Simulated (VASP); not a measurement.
# Geometry relaxation, with input and output: Sb2TeO5 (part 1 of 4)

Sb2TeO5 (Imm2, 8 atoms in the cell), computed with Kohn-Sham DFT of a periodic cell, PBE, VASP PAW PBE potentials, recommended (VASP 6.6.1).

The structure was built on a prototype by a generator; it need not be a known phase. The run did not end well.

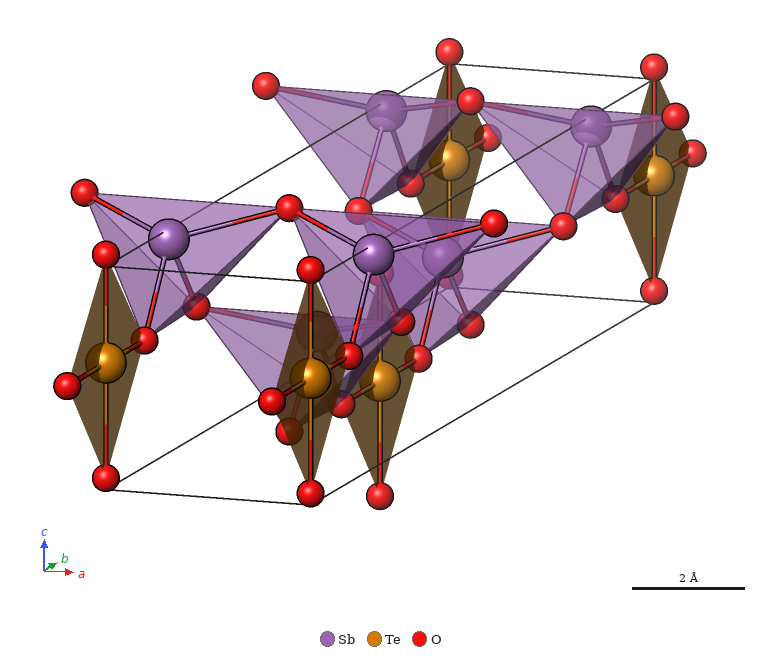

Fig. 1: The structure as given in the input (polyhedral view of the cell 2 times as large as that of the calculation, set on its symmetry axes, seen slightly off an axis; polyhedra are completed across the faces of the cell). An atom can appear more than once, as a periodic image.

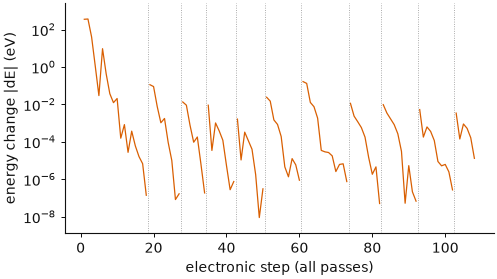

Fig. 2: Convergence of the self-consistent field: energy change |dE| against the electronic step. Each stretch between dotted lines is the SCF of one geometry step of a relaxation. The 11 ionic steps take 6 to 18 electronic steps each. The density is held fixed in the first few steps, and dE rises again when its update begins.

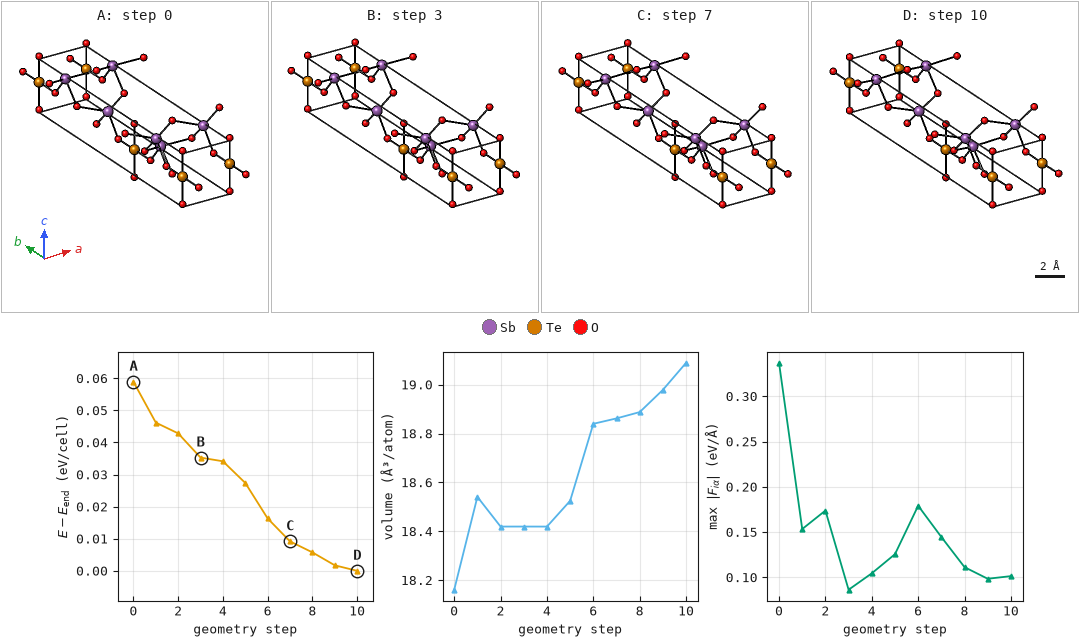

Fig. 3: Frames of the relaxation (ball-and-stick view of the cell 2 times as large as that of the calculation, set on its symmetry axes, with bonded neighbours outside it, seen at an oblique angle) above the curves, on which the letters mark them (steps are counted from 0).

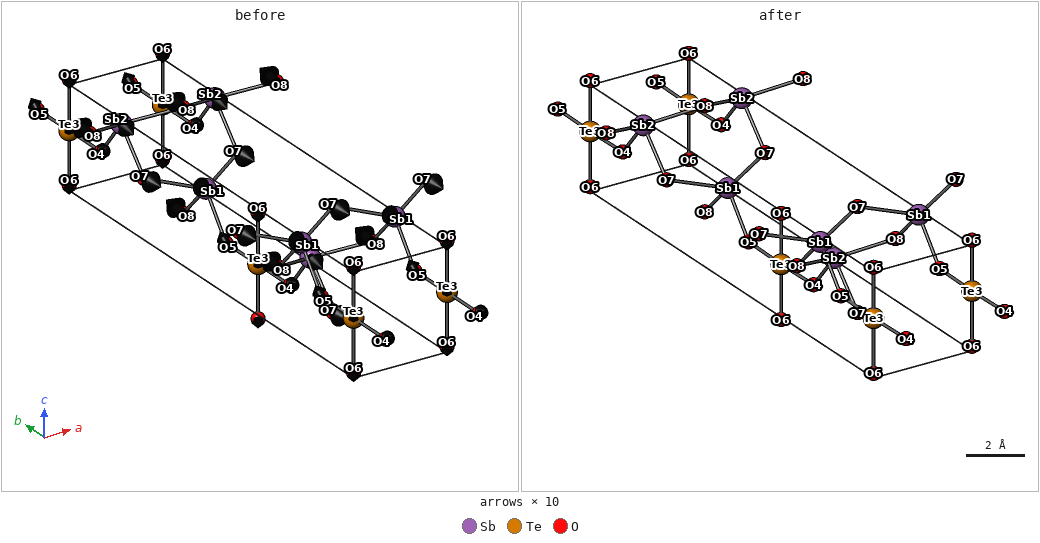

Fig. 4: Before (left) and after (right) the relaxation, at one scale (ball-and-stick view of the cell 2 times as large as that of the calculation, set on its symmetry axes, with bonded neighbours outside it, seen at an oblique angle). The black arrows give the displacements (without the part carried along by the change of the cell), magnified 10 times. The run was cut off at its time limit before the relaxation converged, so the last structure is only a point on the way. The largest moves relative to the cell, 0.11 Å, are those of O7 and O8. By element the largest moves are O 0.11 Å, Sb 0.08 Å, Te 0.02 Å. Cell: a 3.888 → 4.095 Å (+5.3 %), b 18.282 → 18.211 Å (−0.4 %), c 4.088 → 4.095 Å (+0.2 %). Volume +5.1 %. Among the contacts that change: Te3–O4 2.056 → 2.089 Å, Te3–O6 2.107 → 2.131 Å, Sb1–O7 2.230 → 2.253 Å, Sb1–O5 2.051 → 2.044 Å. Among the angles that change: O8–Sb2–O8 121.3° → 130.7°, Sb1–O7–Sb1 121.3° → 130.7°, O7–Sb2–O8 82.3° → 85.9°. The space group stays Imm2 (No. 44). Over 10 geometry steps the energy falls by 58.9 meV per cell of the calculation. Largest force component: 0.34 eV/Å at the start, 0.1 eV/Å at the end. (Atoms are counted from 1 in the order of the input.)

The input and output of the run follow.

INCAR:
```
SYSTEM = Sb2TeO5
ALGO = Normal
EDIFF = 1E-6
EDIFFG = -0.01
ENCUT = 520
GGA = PE
IBRION = 2
ISIF = 3
ISMEAR = 0
KPAR = 8
LASPH = .True.
LCHARG = .False.
LREAL = .False.
LWAVE = .False.
NELM = 120
NSW = 90
PREC = Accurate
SIGMA = 0.1
```

KPOINTS:
```
k-points
0
Gamma
  10 10 10
  0 0 0
```

POSCAR:
```
Sb2TeO5
1.0
   -1.9440000000      9.1410000000      2.0440000000
    1.9440000000     -9.1410000000      2.0440000000
    1.9440000000      9.1410000000     -2.0440000000
Sb Te O
2 1 5
Direct
    0.1378507200      0.9545009800      0.1833497400
    0.7711512400      0.9545009800      0.8166502600
    0.5675146800      0.5675146800      0.0000000000
    0.4530973900      0.5655577300      0.8875396600
    0.6780180700      0.5655577300      0.1124603400
    0.0521037200      0.0521037200      0.0000000000
    0.3165586600      0.5804794500      0.7360792000
    0.8444002500      0.5804794500      0.2639208000
```

Launched with:
```bash
cat potpaw_PBE.64/Sb/POTCAR potpaw_PBE.64/Te/POTCAR potpaw_PBE.64/O/POTCAR > POTCAR
mpirun -np 8 vasp_std > vasp.out
```

OSZICAR:
```
N       E                     dE             d eps       ncg     rms          rms(c)
DAV:   1     0.354938515386E+03    0.35494E+03   -0.20292E+04  9576   0.143E+03
DAV:   2    -0.119477444580E+02   -0.36689E+03   -0.35609E+03 12168   0.296E+02
DAV:   3    -0.520741144197E+02   -0.40126E+02   -0.39416E+02 11260   0.112E+02
DAV:   4    -0.532047981850E+02   -0.11307E+01   -0.11254E+01 11976   0.185E+01
DAV:   5    -0.532345578305E+02   -0.29760E-01   -0.29737E-01 11616   0.305E+00    0.295E+01
DAV:   6    -0.437167274183E+02    0.95178E+01   -0.72083E+01 10480   0.459E+01    0.122E+01
DAV:   7    -0.432882779613E+02    0.42845E+00   -0.71570E+00 10676   0.161E+01    0.132E+01
DAV:   8    -0.432509347505E+02    0.37343E-01   -0.54751E-01 10964   0.429E+00    0.960E+00
DAV:   9    -0.432384868616E+02    0.12448E-01   -0.27658E-01 12108   0.335E+00    0.164E+00
DAV:  10    -0.432177017649E+02    0.20785E-01   -0.17567E-01 13268   0.236E+00    0.267E+00
DAV:  11    -0.432178590869E+02   -0.15732E-03   -0.12802E-02 10764   0.677E-01    0.218E+00
DAV:  12    -0.432170218857E+02    0.83720E-03   -0.50253E-03 11152   0.495E-01    0.174E+00
DAV:  13    -0.432170494661E+02   -0.27580E-04   -0.68826E-03 12796   0.484E-01    0.458E-01
DAV:  14    -0.432166754645E+02    0.37400E-03   -0.12231E-03 11140   0.229E-01    0.225E-01
DAV:  15    -0.432166147100E+02    0.60754E-04   -0.31230E-04 12168   0.110E-01    0.260E-01
DAV:  16    -0.432165983604E+02    0.16350E-04   -0.10614E-04 11644   0.631E-02    0.783E-02
DAV:  17    -0.432165915452E+02    0.68152E-05   -0.38397E-05 11936   0.400E-02    0.199E-02
DAV:  18    -0.432165916855E+02   -0.14036E-06   -0.69652E-06 10800   0.162E-02
   1 F= -.43216592E+02 E0= -.43208555E+02  d E =-.432166E+02
       N       E                     dE             d eps       ncg     rms          rms(c)
DAV:   1    -0.433301114210E+02   -0.11352E+00   -0.43357E+00  9672   0.149E+01    0.328E+00
DAV:   2    -0.432399941715E+02    0.90117E-01   -0.52928E-01 10752   0.468E+00    0.624E-01
DAV:   3    -0.432322573056E+02    0.77369E-02   -0.43900E-02 10508   0.133E+00    0.822E-01
DAV:   4    -0.432312082587E+02    0.10490E-02   -0.25285E-03 11492   0.280E-01    0.290E-01
DAV:   5    -0.432294249834E+02    0.17833E-02   -0.26662E-03 10568   0.293E-01    0.789E-02
DAV:   6    -0.432293303787E+02    0.94605E-04   -0.49136E-04 12916   0.149E-01    0.148E-01
DAV:   7    -0.432293202851E+02    0.10094E-04   -0.11487E-04 11292   0.656E-02    0.135E-01
DAV:   8    -0.432293202022E+02    0.82872E-07   -0.12009E-05 11616   0.233E-02    0.126E-01
DAV:   9    -0.432293200341E+02    0.16806E-06   -0.50054E-06 10532   0.161E-02
   2 F= -.43229320E+02 E0= -.43221324E+02  d E =-.127283E-01
       N       E                     dE             d eps       ncg     rms          rms(c)
DAV:   1    -0.432428630176E+02   -0.13543E-01   -0.44159E-01  9660   0.476E+00    0.102E+00
DAV:   2    -0.432337426414E+02    0.91204E-02   -0.53576E-02 10756   0.149E+00    0.189E-01
DAV:   3    -0.432329739297E+02    0.76871E-03   -0.43656E-03 10484   0.422E-01    0.268E-01
DAV:   4    -0.432328781687E+02    0.95761E-04   -0.24469E-04 11460   0.850E-02    0.994E-02
DAV:   5    -0.432326960716E+02    0.18210E-03   -0.26097E-04 10432   0.912E-02    0.216E-02
DAV:   6    -0.432326897355E+02    0.63361E-05   -0.51008E-05 12552   0.461E-02    0.452E-02
DAV:   7    -0.432326899226E+02   -0.18708E-06   -0.98705E-06 10808   0.193E-02
   3 F= -.43232690E+02 E0= -.43224694E+02  d E =-.160982E-01
       N       E                     dE             d eps       ncg     rms          rms(c)
DAV:   1    -0.432417937122E+02   -0.91040E-02   -0.12320E+00  9576   0.791E+00    0.953E-01
DAV:   2    -0.432417588847E+02    0.34828E-04   -0.51669E-02 12252   0.148E+00    0.291E-01
DAV:   3    -0.432407317622E+02    0.10271E-02   -0.78531E-03 12412   0.552E-01    0.162E-01
DAV:   4    -0.432403459645E+02    0.38580E-03   -0.20971E-03 12448   0.286E-01    0.856E-02
DAV:   5    -0.432402237454E+02    0.12222E-03   -0.59373E-04 12312   0.162E-01    0.855E-02
DAV:   6    -0.432402291467E+02   -0.54012E-05   -0.79492E-05 10772   0.548E-02    0.664E-02
DAV:   7    -0.432402288685E+02    0.27819E-06   -0.47646E-05 12052   0.546E-02    0.384E-02
DAV:   8    -0.432402296300E+02   -0.76149E-06   -0.82082E-06 10656   0.198E-02
   4 F= -.43240230E+02 E0= -.43232360E+02  d E =-.753971E-02
       N       E                     dE             d eps       ncg     rms          rms(c)
DAV:   1    -0.432418771985E+02   -0.16483E-02   -0.39218E-01  9584   0.446E+00    0.526E-01
DAV:   2    -0.432418663788E+02    0.10820E-04   -0.16615E-02 12264   0.839E-01    0.172E-01
DAV:   3    -0.432415355952E+02    0.33078E-03   -0.23539E-03 12360   0.306E-01    0.922E-02
DAV:   4    -0.432414200420E+02    0.11555E-03   -0.63071E-04 12352   0.157E-01    0.503E-02
DAV:   5    -0.432413796806E+02    0.40361E-04   -0.19536E-04 12380   0.927E-02    0.499E-02
DAV:   6    -0.432413814690E+02   -0.17885E-05   -0.27225E-05 10744   0.321E-02    0.376E-02
DAV:   7    -0.432413814600E+02    0.90454E-08   -0.16393E-05 11812   0.322E-02    0.214E-02
DAV:   8    -0.432413817703E+02   -0.31030E-06   -0.27478E-06  8256   0.115E-02
   5 F= -.43241382E+02 E0= -.43233604E+02  d E =-.869185E-02
       N       E                     dE             d eps       ncg     rms          rms(c)
DAV:   1    -0.432657080339E+02   -0.24327E-01   -0.18807E+00  9576   0.970E+00    0.126E+00
DAV:   2    -0.432506700204E+02    0.15038E-01   -0.85422E-02 11436   0.193E+00    0.426E-01
DAV:   3    -0.432491783735E+02    0.14916E-02   -0.65534E-03 11016   0.516E-01    0.213E-01
DAV:   4    -0.432483246709E+02    0.85370E-03   -0.19467E-03 11772   0.274E-01    0.128E-01
DAV:   5    -0.432481308314E+02    0.19384E-03   -0.66155E-04 11364   0.152E-01    0.200E-01
DAV:   6    -0.432481354472E+02   -0.46158E-05   -0.52995E-05 10780   0.438E-02    0.208E-01
DAV:   7    -0.432481368082E+02   -0.13610E-05   -0.17424E-06  7300   0.871E-03    0.202E-01
DAV:   8    -0.432481495515E+02   -0.12743E-04   -0.19089E-05 10612   0.307E-02    0.386E-02
DAV:   9    -0.432481436270E+02    0.59245E-05   -0.14296E-05 12436   0.263E-02    0.374E-02
DAV:  10    -0.432481427332E+02    0.89385E-06   -0.21037E-06  5972   0.962E-03
   6 F= -.43248143E+02 E0= -.43240531E+02  d E =-.676096E-02
       N       E                     dE             d eps       ncg     rms          rms(c)
DAV:   1    -0.434142576682E+02   -0.16611E+00   -0.16730E+01  9576   0.288E+01    0.374E+00
DAV:   2    -0.432813747372E+02    0.13288E+00   -0.72578E-01 11424   0.568E+00    0.127E+00
DAV:   3    -0.432685695352E+02    0.12805E-01   -0.60307E-02 11212   0.155E+00    0.655E-01
DAV:   4    -0.432609985833E+02    0.75710E-02   -0.16112E-02 11820   0.808E-01    0.377E-01
DAV:   5    -0.432591460724E+02    0.18525E-02   -0.64898E-03 11356   0.473E-01    0.615E-01
DAV:   6    -0.432591811194E+02   -0.35047E-04   -0.51091E-04 10788   0.136E-01    0.642E-01
DAV:   7    -0.432592104792E+02   -0.29360E-04   -0.31232E-05 11912   0.361E-02    0.600E-01
DAV:   8    -0.432592375241E+02   -0.27045E-04   -0.23346E-04 12200   0.119E-01    0.737E-02
DAV:   9    -0.432592196385E+02    0.17886E-04   -0.11235E-04 10896   0.645E-02    0.795E-02
DAV:  10    -0.432592222373E+02   -0.25988E-05   -0.63795E-06 11092   0.151E-02    0.916E-02
DAV:  11    -0.432592160083E+02    0.62290E-05   -0.94634E-06 11280   0.214E-02    0.729E-02
DAV:  12    -0.432592092670E+02    0.67413E-05   -0.28314E-05 10320   0.333E-02    0.401E-02
DAV:  13    -0.432592085079E+02    0.75908E-06   -0.17181E-06  6616   0.943E-03
   7 F= -.43259209E+02 E0= -.43251992E+02  d E =-.178267E-01
       N       E                     dE             d eps       ncg     rms          rms(c)
DAV:   1    -0.432706952484E+02   -0.11486E-01   -0.31196E+00  9576   0.124E+01    0.128E+00
DAV:   2    -0.432683214954E+02    0.23738E-02   -0.78904E-02 11948   0.200E+00    0.360E-01
DAV:   3    -0.432671285252E+02    0.11930E-02   -0.62201E-03 11308   0.508E-01    0.232E-01
DAV:   4    -0.432665495964E+02    0.57893E-03   -0.32009E-03 12424   0.415E-01    0.159E-01
DAV:   5    -0.432663704534E+02    0.17914E-03   -0.66263E-04 12420   0.203E-01    0.141E-01
DAV:   6    -0.432663557575E+02    0.14696E-04   -0.21814E-04 11312   0.952E-02    0.107E-01
DAV:   7    -0.432663576165E+02   -0.18590E-05   -0.52429E-05 13280   0.464E-02    0.482E-02
DAV:   8    -0.432663530004E+02    0.46161E-05   -0.31531E-05 13400   0.443E-02    0.650E-03
DAV:   9    -0.432663530514E+02   -0.50946E-07   -0.84071E-06 10656   0.186E-02
   8 F= -.43266353E+02 E0= -.43259426E+02  d E =-.714454E-02
       N       E                     dE             d eps       ncg     rms          rms(c)
DAV:   1    -0.432760908504E+02   -0.97378E-02   -0.45960E+00  9576   0.150E+01    0.157E+00
DAV:   2    -0.432726187716E+02    0.34721E-02   -0.11610E-01 11940   0.244E+00    0.436E-01
DAV:   3    -0.432709170156E+02    0.17018E-02   -0.93814E-03 11308   0.622E-01    0.289E-01
DAV:   4    -0.432700822281E+02    0.83479E-03   -0.49066E-03 12312   0.521E-01    0.197E-01
DAV:   5    -0.432698119995E+02    0.27023E-03   -0.94114E-04 12376   0.248E-01    0.177E-01
DAV:   6    -0.432697810360E+02    0.30963E-04   -0.37068E-04 11260   0.124E-01    0.123E-01
DAV:   7    -0.432697809833E+02    0.52685E-07   -0.96076E-05 13288   0.609E-02    0.519E-02
DAV:   8    -0.432697756093E+02    0.53741E-05   -0.49087E-05 13532   0.530E-02    0.590E-03
DAV:   9    -0.432697758240E+02   -0.21474E-06   -0.10407E-05 10660   0.207E-02    0.392E-03
DAV:  10    -0.432697758919E+02   -0.67950E-07   -0.63060E-07  6124   0.506E-03
   9 F= -.43269776E+02 E0= -.43263143E+02  d E =-.105674E-01
       N       E                     dE             d eps       ncg     rms          rms(c)
DAV:   1    -0.432750874837E+02   -0.53117E-02   -0.38143E+00  9576   0.135E+01    0.913E-01
DAV:   2    -0.432749073038E+02    0.18018E-03   -0.11450E-01 11464   0.220E+00    0.276E-01
DAV:   3    -0.432742787949E+02    0.62851E-03   -0.50238E-03 11584   0.466E-01    0.184E-01
DAV:   4    -0.432739176334E+02    0.36116E-03   -0.95449E-04 11852   0.205E-01    0.824E-02
DAV:   5    -0.432737995628E+02    0.11807E-03   -0.36828E-04 11396   0.121E-01    0.163E-01
DAV:   6    -0.432738085117E+02   -0.89489E-05   -0.45583E-05 11092   0.435E-02    0.157E-01
DAV:   7    -0.432738137696E+02   -0.52579E-05   -0.40937E-05 11856   0.433E-02    0.945E-02
DAV:   8    -0.432738075171E+02    0.62524E-05   -0.15590E-05 13280   0.331E-02    0.184E-02
DAV:   9    -0.432738050108E+02    0.25063E-05   -0.11836E-05 10780   0.219E-02    0.903E-03
DAV:  10    -0.432738047388E+02    0.27200E-06   -0.98125E-07  5932   0.658E-03
  10 F= -.43273805E+02 E0= -.43267368E+02  d E =-.402885E-02
       N       E                     dE             d eps       ncg     rms          rms(c)
DAV:   1    -0.432772494691E+02   -0.34445E-02   -0.56079E+00  9576   0.164E+01    0.109E+00
DAV:   2    -0.432771068152E+02    0.14265E-03   -0.16662E-01 11500   0.266E+00    0.331E-01
DAV:   3    -0.432762028725E+02    0.90394E-03   -0.73943E-03 11588   0.565E-01    0.216E-01
DAV:   4    -0.432756764596E+02    0.52641E-03   -0.14192E-03 11796   0.251E-01    0.999E-02
DAV:   5    -0.432755101697E+02    0.16629E-03   -0.51821E-04 11488   0.145E-01    0.199E-01
DAV:   6    -0.432755233689E+02   -0.13199E-04   -0.64045E-05 11048   0.521E-02    0.191E-01
  11 F= -.43275523E+02 E0= -.43269209E+02  d E =-.126283E-01
```

Parts of OUTCAR:
```
SYSTEM = Sb2TeO5
   EDIFF = 1E-6
   EDIFFG = -0.01
   ENCUT = 520
   GGA = PE
   IBRION = 2
   ISIF = 3
   ISMEAR = 0
   LASPH = .True.
   LREAL = .False.
   NELM = 120
   NSW = 90
   PREC = Accurate

 ion  position               nearest neighbor table
   1  0.138  0.955  0.183-   5 2.05   8 2.12   7 2.23   7 2.23   5 2.81   3 3.71   2 3.73   2 3.73
                             2 3.73   2 3.73
   2  0.771  0.955  0.817-   4 2.05   7 2.12   8 2.23   8 2.23   4 2.81   3 3.71   1 3.73   1 3.73
                             1 3.73   1 3.73
   3  0.568  0.568  0.000-   6 1.98   4 2.06   5 2.06   6 2.11   2 3.71   1 3.71
   4  0.453  0.566  0.888-   2 2.05   3 2.06   2 2.81
   5  0.678  0.566  0.112-   1 2.05   3 2.06   1 2.81
   6  0.052  0.052  0.000-   3 1.98   3 2.11
   7  0.317  0.580  0.736-   2 2.12   1 2.23   1 2.23
   8  0.844  0.580  0.264-   1 2.12   2 2.23   2 2.23

  LATTYP: Found a body centered orthorhombic cell.
 ALAT       =     3.8880000000
 B/A-ratio  =     1.0514403292
 C/A-ratio  =     4.7021604938

  Lattice vectors:

 A1 = (   1.9440000000,  -9.1410000000,  -2.0440000000)
 A2 = (  -1.9440000000,  -9.1410000000,   2.0440000000)
 A3 = (  -1.9440000000,   9.1410000000,  -2.0440000000)

Analysis of symmetry for initial positions (statically):
=====================================================================
 Subroutine PRICEL returns:
 Original cell was already a primitive cell.

 Routine SETGRP: Setting up the symmetry group for a
 body centered orthorhombic supercell.

 Subroutine GETGRP returns: Found  4 space group operations
 (whereof  4 operations were pure point group operations)
 out of a pool of  8 trial point group operations.

The static configuration has the point symmetry C_2v.

Analysis of symmetry for dynamics (positions and initial velocities):
=====================================================================
 Subroutine PRICEL returns:
 Original cell was already a primitive cell.

 Routine SETGRP: Setting up the symmetry group for a
 body centered orthorhombic supercell.

 Subroutine GETGRP returns: Found  4 space group operations
 (whereof  4 operations were pure point group operations)
 out of a pool of  8 trial point group operations.

The dynamic configuration has the point symmetry C_2v.

 Subroutine INISYM returns: Found  4 space group operations
 (whereof  4 operations are pure point group operations),
 and found     1 'primitive' translations
```

Timing: the PBE cell relaxation behind this (8 atoms in its input) was stopped at its time limit after 61 min of wall time on 8 MPI ranks of Intel Xeon Platinum 8488C (Sapphire Rapids). The host was shared, so the time is rough.
